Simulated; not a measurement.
# Simulated STM of W(100)-(2x1)-Te, hollow site, part 2 of 3

What would an STM show on W(100)-(2x1)-Te, hollow site at several biases?

Plane-wave DFT, PBE-D3(BJ), built-in PAW (the session's first sound run).

So far, work function, upper face (eV): step 2 (relaxing the slab) 4.21.

### Step 3. Band densities for the images

This step: plane-wave DFT, PBE-D3(BJ), built-in PAW; Tersoff-Hamann images.

In the Tersoff-Hamann model the current follows the density of the states between the Fermi level and the bias, at the tip's place. That density is a faint tail, so the mesh is dense, empty bands are added and converged tightly, and narrow windows give the spectrum.

input.yaml reads:

```yaml
crystal:
  lattice:
    - [6.32, 0.0, 0.0]
    - [0.0, 3.16, 0.0]
    - [0.0, 0.0, 25.4097846779]
  atoms:
    - { symbol: W, position: [0.0, 0.0, 0.3345168055] }
    - { symbol: W, position: [0.5, 0.0, 0.3345168055] }
    - { symbol: W, position: [0.25, 0.5, 0.3966975765] }
    - { symbol: W, position: [0.75, 0.5, 0.3966975765] }
    - { symbol: W, position: [-0.0023706649, 0.0, 0.4583825387] }
    - { symbol: W, position: [0.5023706649, 0.0, 0.4583825387] }
    - { symbol: W, position: [0.25, 0.5, 0.5194127179] }
    - { symbol: W, position: [0.75, 0.5, 0.5229010575] }
    - { symbol: W, position: [0.0127647464, 0.0, 0.5801696308] }
    - { symbol: W, position: [0.4872352536, 0.0, 0.5801696308] }
    - { symbol: Te, position: [0.25, 0.5, 0.6547543287] }
kpoints:
  mp_grid: { grid: [10, 20, 1] }
hamiltonian:
  xc: pbe
  dispersion: d3bj
scf:
  occupations: { method: fermi_dirac, width: 0.05 }
  convergence: { dr2_threshold: 1.0e-09 }
  n_extra_bands: 23
efield:
  axis: 3
  dipole_correction: true
  ramp_position: 0.97
  ramp_width: 0.06
output:
  band_densities:
    - { e_range: [-0.2, 0] }
    - { e_range: [-0.7, 0] }
    - { e_range: [-1.5, 0] }
    - { e_range: [0, 0.2] }
    - { e_range: [0, 0.7] }
    - { e_range: [0, 1.5] }
    - { e_range: [-2.0, -1.8] }
    - { e_range: [-1.8, -1.6] }
    - { e_range: [-1.6, -1.4] }
    - { e_range: [-1.4, -1.2] }
    - { e_range: [-1.2, -1.0] }
    - { e_range: [-1.0, -0.8] }
    - { e_range: [-0.8, -0.6] }
    - { e_range: [-0.6, -0.4] }
    - { e_range: [-0.4, -0.2] }
    - { e_range: [0.2, 0.4] }
    - { e_range: [0.4, 0.6] }
    - { e_range: [0.6, 0.8] }
    - { e_range: [0.8, 1.0] }
    - { e_range: [1.0, 1.2] }
    - { e_range: [1.2, 1.4] }
    - { e_range: [1.4, 1.6] }
    - { e_range: [1.6, 1.8] }
    - { e_range: [1.8, 2.0] }
  band_residual_tolerance: 0.0001
  dos: { projected: true, e_range: [-5, 4] }
  write_potential: true
  write_density: true
  volumetric_format: npy
```

Run with:

```sh
$ dft run input.yaml --threads 4 --pin off --max-ram 6144MiB --backend cpu --events-out ev --progress --plain --runs-dir out
```

Numbers of over 12 decimals in the logs are rounded to 6 here.

The log of the run:

```text
[...]
Crystal: 11 atoms, lattice volume = 507.464 Å³
Basis set: ecut = 420 eV, 9939 PW (Γ)
Bands: 101, of which v1, the nominal top of the filled ones, is band 78 counted from 1 (77 counted from 0)
Symmetry: 4 space group operations
[...]
k-points: 66 of 200
[...]
SCF iter   1: F=—  HF=-110825.827099 eV  |F-HF|=—  |Δ(HF+E_count)|=         —  Δρ=5.79e-3  dr2=4.74e-1  ethr=1.77e-3  p=0.030 e·Å  D=1.07e-2 V/Å  ΔV_dip=-0.27 eV  dr2_dipole=3.40e-2  V_vac-E_F(+/−)=4.01/4.29 eV  ⟨swp⟩=9.0  Hψ=31092  notcnv=0  defer=284
[...]
SCF iter  11: F=-110825.781779 eV  HF=-110825.781779 eV  |F-HF|=1.02e-10  |Δ(HF+E_count)|=   1.25e-9  Δρ=2.65e-7  dr2=8.20e-10  ethr=1.00e-12  p=0.006 e·Å  D=2.20e-3 V/Å  ΔV_dip=-0.06 eV  dr2_dipole=4.88e-12  V_vac-E_F(+/−)=4.20/4.26 eV  ⟨swp⟩=17.8  Hψ=32230  notcnv=0
SCF 1 converged in 11 iterations: F = -110825.781779 eV  dr2 = 8.20e-10
[...]
NSCF: frozen V_eff on 13 k-points
efield: sawtooth ramp at fractional position 0.9700 (kept from the solve that this one continues, or follows in the run), width 0.0600; the density the first Hamiltonian is built on has a dipole p = 0.006 e·Å; the dipole correction subtracts the counter field D = 2.20e-3 V/Å, which shifts the + side's vacuum level by -0.06 eV against the − side's; the planar-averaged density in the ramp window peaks in size at 1.7e-6 e/Å³
[...]
SCF converged after 11 iterations
Free energy (F): -110825.781779 eV
[...]
Internal energy: -110825.682047 eV  (E = F + TS)
E sigma→0 (E₀):  -110825.731913 eV
Entropy (-TS):   -0.099732 eV (-9.067 meV/atom)
Fermi energy:    5.075004 eV
Dipole field:    D = 0.002206 V/Å  (p = 0.006187 e·Å, saw-weighted, corrected)
Work function:   Φ+ = 4.2030 eV   Φ− = 4.2591 eV
[...]
--- Band table (eV; the first three rows and the last of 66) ---
  k-point 0: bands = [... 74 lower, 4.7073, 4.7394, 4.7751, 4.8369, 5.0974, 5.1256, 5.1429, 5.2802, ... 19 higher]
  k-point 1: bands = [... 74 lower, 4.6314, 4.6730, 4.8477, 4.8900, 4.9473, 5.1308, 5.2589, 5.5745, ... 19 higher]
  k-point 2: bands = [... 74 lower, 4.5861, 4.6809, 4.7808, 4.9530, 5.0394, 5.2194, 5.3343, 5.5805, ... 19 higher]
  k-point 65: bands = [... 74 lower, 4.2714, 4.5798, 4.6078, 4.8857, 5.0706, 5.8112, 5.8163, 6.1363, ... 19 higher]
--- Band densities, each state counted as filled ---
  window                                       electrons  max residual (eV)  cut levels
  e_range: [-0.2, 0]                            2.340000             4.1e-6           0
  e_range: [-0.7, 0]                            7.300000             4.1e-6           0
  e_range: [-1.5, 0]                           14.310000             4.1e-6           0
  e_range: [0, 0.2]                             2.380000             2.1e-5           0
  e_range: [0, 0.7]                             6.400000             3.4e-5           0
  e_range: [0, 1.5]                            14.190000             3.4e-5           0
  e_range: [-2, -1.8]                           2.450000             2.6e-6           0
  e_range: [-1.8, -1.6]                         2.660000             2.6e-6           0
  e_range: [-1.6, -1.4]                         1.990000             2.4e-6           0
  e_range: [-1.4, -1.2]                         1.940000             2.5e-6           0
  e_range: [-1.2, -1]                           1.450000             2.7e-6           0
  e_range: [-1, -0.8]                           1.630000             2.4e-6           0
  e_range: [-0.8, -0.6]                         2.200000             2.4e-6           0
  e_range: [-0.6, -0.4]                         2.320000             2.3e-6           0
  e_range: [-0.4, -0.2]                         1.520000             2.9e-6           0
  e_range: [0.2, 0.4]                           1.630000             2.2e-5           0
  e_range: [0.4, 0.6]                           1.390000             3.4e-5           0
  e_range: [0.6, 0.8]                           1.540000             3.3e-5           0
  e_range: [0.8, 1]                             2.190000             3.4e-5           0
  e_range: [1, 1.2]                             2.180000             3.4e-5           0
  e_range: [1.2, 1.4]                           1.960000             3.4e-5           0
  e_range: [1.4, 1.6]                           2.410000             3.3e-5           0
  e_range: [1.6, 1.8]                           2.480000             3.5e-5           0
  e_range: [1.8, 2]                             2.830000             3.4e-5           0
```

It took 1.9 min on 4 threads of Intel Xeon 6975P-C (Granite Rapids), shared host; peak memory 3.7 GiB.

This step gave:

```yaml
energy_at_zero_smearing: -110825.7319 eV
work_function_upper_face: 4.203 eV
work_function_lower_face: 4.259 eV
dipole_along_the_normal: 0.006187 e·Å
decay_constant_at_minus_0p2_v: 1.153 Å⁻¹
decay_constant_at_minus_0p7_v: 1.174 Å⁻¹
decay_constant_at_minus_1p5_v: 1.217 Å⁻¹
decay_constant_at_plus_0p2_v: 1.133 Å⁻¹
decay_constant_at_plus_0p7_v: 1.122 Å⁻¹
decay_constant_at_plus_1p5_v: 1.056 Å⁻¹
step_between_the_vacuum_levels: -0.05605 eV
```

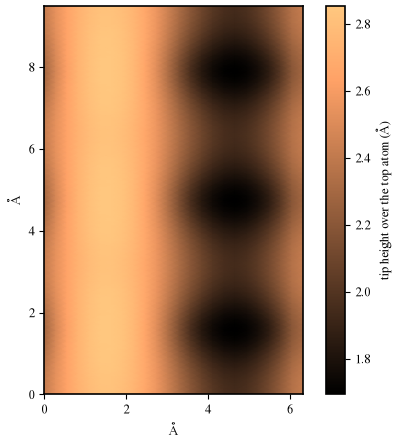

Tip height over the top atom over a1 and a2. Constant current at the density 1.948e-04 e/Å^3, sample bias +0.7 V. The cell is repeated, with its origin at the lower left corner.

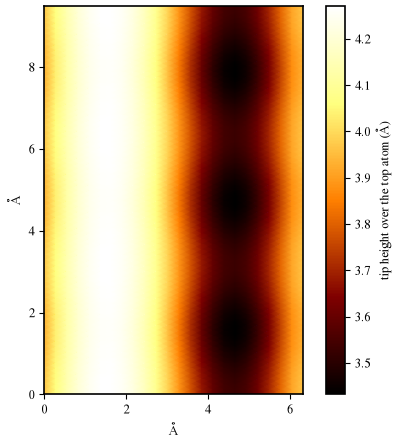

Tip height over the top atom over a1 and a2. Constant current at the density 6.996e-06 e/Å^3, sample bias +0.7 V. The cell is repeated, with its origin at the lower left corner.

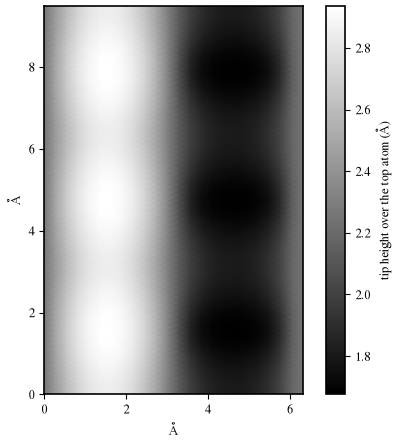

Tip height over the top atom over a1 and a2. Constant current at the density 6.920e-05 e/Å^3, sample bias -0.2 V. The cell is repeated, with its origin at the lower left corner.

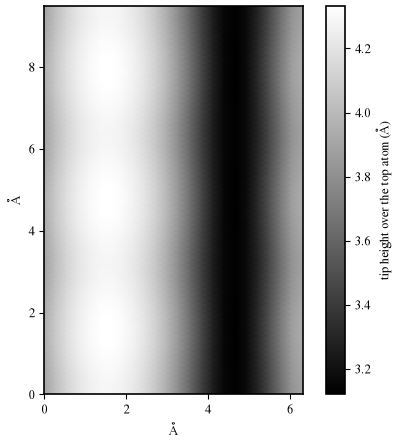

Tip height over the top atom over a1 and a2. Constant current at the density 8.508e-06 e/Å^3, sample bias -0.7 V. The cell is repeated, with its origin at the lower left corner.

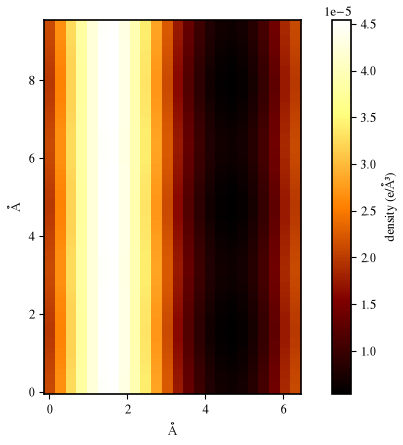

Density over a1 and a2. Constant height 4 Å over the top atom, sample bias +1.5 V. The cell is repeated, with its origin at the lower left corner.

Local density of states 4 A over the top atom against energy, zero at the Fermi level; values in e/(Å³ eV):

| energy (eV) | mean over the cell | over Te (atom 11) | over W (atom 9) |
| --- | --- | --- | --- |
| -1.90 | 4.9e-6 | 1.2e-5 | 3.5e-6 |
| -1.70 | 6.0e-6 | 1.6e-5 | 4.2e-6 |
| -1.50 | 3.8e-6 | 9.2e-6 | 2.8e-6 |
| -1.30 | 4.7e-6 | 1.2e-5 | 3.4e-6 |
| -1.10 | 3.1e-6 | 7.5e-6 | 2.4e-6 |
| -0.90 | 9.3e-6 | 2.5e-5 | 6.3e-6 |
| -0.70 | 2.0e-5 | 5.2e-5 | 1.5e-5 |
| -0.50 | 7.6e-6 | 1.7e-5 | 6.0e-6 |
| -0.30 | 1.4e-5 | 3.4e-5 | 1.1e-5 |
| -0.10 | 1.1e-5 | 2.5e-5 | 9.4e-6 |
| 0.10 | 1.4e-5 | 2.5e-5 | 1.3e-5 |
| 0.30 | 7.3e-6 | 1.3e-5 | 6.9e-6 |
| 0.50 | 6.3e-6 | 1.4e-5 | 5.3e-6 |
| 0.70 | 1.6e-5 | 3.2e-5 | 1.4e-5 |
| 0.90 | 1.8e-5 | 3.7e-5 | 1.7e-5 |
| 1.10 | 3.0e-5 | 6.1e-5 | 2.7e-5 |
| 1.30 | 1.6e-5 | 3.2e-5 | 1.4e-5 |
| 1.50 | 3.2e-5 | 5.9e-5 | 2.9e-5 |
| 1.70 | 2.1e-5 | 3.6e-5 | 1.9e-5 |
| 1.90 | 2.5e-5 | 4.2e-5 | 2.3e-5 |

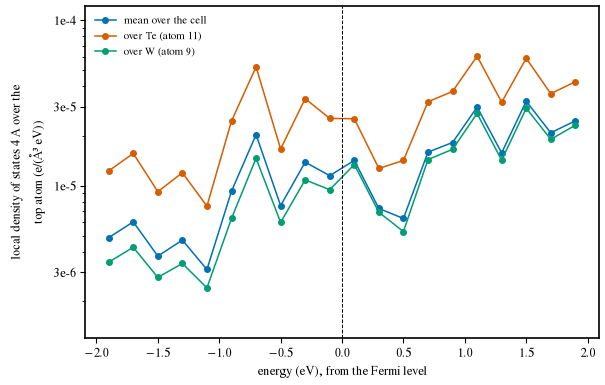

Local density of states 4 A over the top atom, plotted against energy.

States from 0 to 0.7 eV. The planar mean of the window's density by height over the top atom:

| height over the top atom (Å) | planar mean of the window's density (e/Å³) |
| --- | --- |
| 1.50 | 0.00172 |
| 1.75 | 0.00100 |
| 2.00 | 5.8e-4 |
| 2.25 | 3.4e-4 |
| 2.50 | 1.9e-4 |
| 2.75 | 1.1e-4 |
| 3.00 | 6.5e-5 |
| 3.25 | 3.7e-5 |
| 3.50 | 2.1e-5 |
| 3.75 | 1.2e-5 |
| 4.00 | 7.0e-6 |
| 4.25 | 4.0e-6 |
| 4.50 | 2.3e-6 |
| 4.75 | 1.3e-6 |
| 5.00 | 7.3e-7 |
| 5.25 | 4.2e-7 |
| 5.50 | 2.4e-7 |
| 5.75 | 1.4e-7 |
| 6.00 | 7.8e-8 |
| 6.25 | 4.5e-8 |
| 6.50 | 2.6e-8 |
| 6.75 | 1.6e-8 |
| 7.00 | 9.6e-9 |

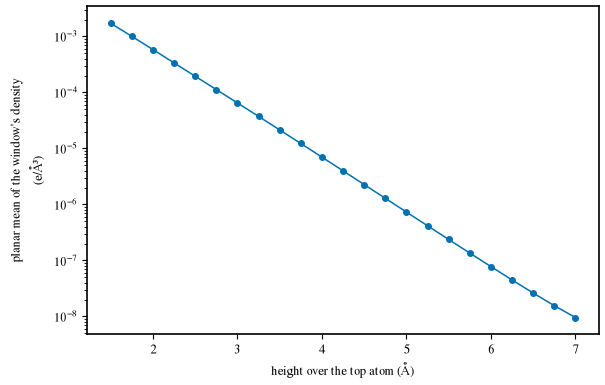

Planar mean of the window's density against height over the top atom.

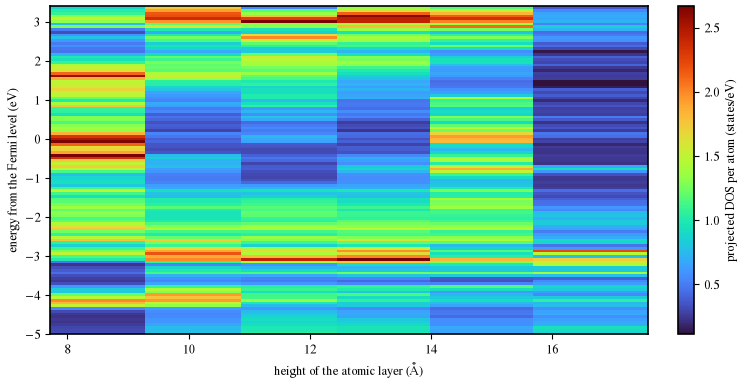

Projected DOS per atom over height of the atomic layer and energy from the Fermi level. Layers: W2 W2 W2 W2 W2 Te from below.

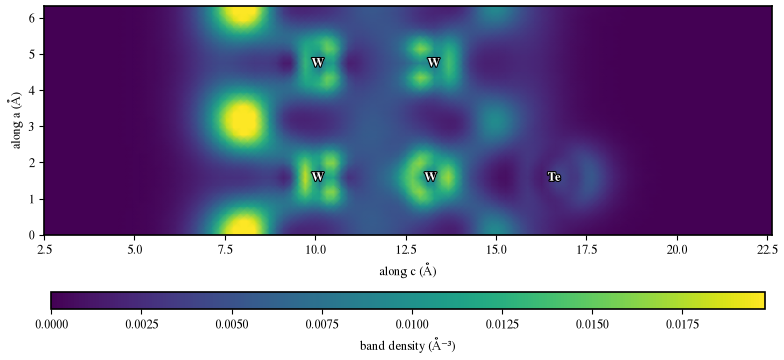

Band density in the ca plane at fractional y = 0.500, with atoms of W and Te within 0.2 Å of it. The far vacuum is left out of the map.

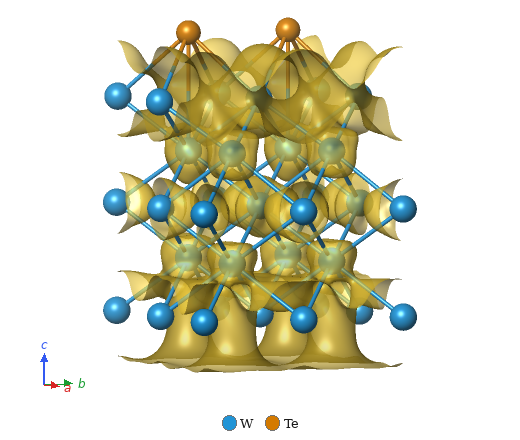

Surface of band density = 0.009 Å⁻³, which holds about 70 % of the integral of its size. 1×2×1 cells are drawn.

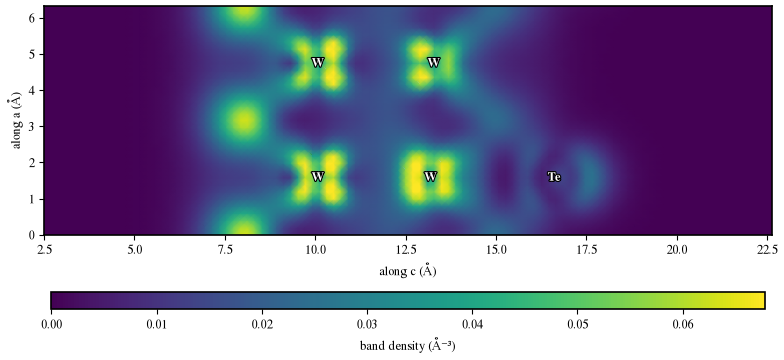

Band density in the ca plane at fractional y = 0.500, with atoms of W and Te within 0.2 Å of it. The far vacuum is left out of the map.

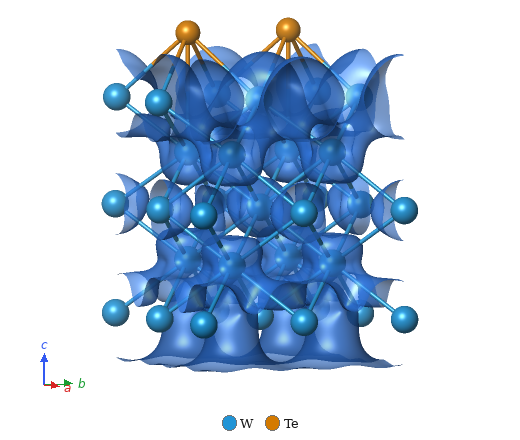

Surface of band density = 0.029 Å⁻³, which holds about 70 % of the integral of its size. 1×2×1 cells are drawn.

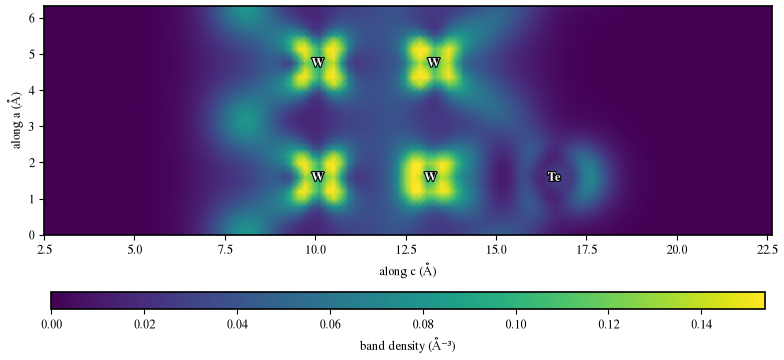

Band density in the ca plane at fractional y = 0.500, with atoms of W and Te within 0.2 Å of it. The far vacuum is left out of the map.

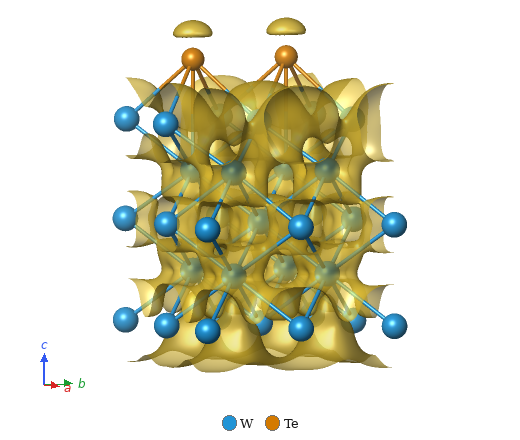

Surface of band density = 0.055 Å⁻³, which holds about 70 % of the integral of its size. 1×2×1 cells are drawn.

By hand: a state at energy E under a flat barrier decays with κ = 0.512 √(barrier in eV) Å⁻¹. For the window at +0.2 V the mean barrier is 4.20 − (+0.10) = 4.10 eV, so κ = 1.04 Å⁻¹ for states at the zone centre; the fit gives 1.13 Å⁻¹. It is larger, as for states with momentum along the surface, which decay faster.

Over the biases and setpoints the corrugation runs from 0.83 to 1.3 Å.

[end of part 2 of 3]

[Logs are printed without paths, hosts, clocks, repeated set-up lines and the standing remarks that a program may print on its own settings, such as how far it seeks lower states.]

[Hosts, paths, dates, database ids (printed as entryN), source tags and the programs' standing remarks are cut or masked in the printed files.]
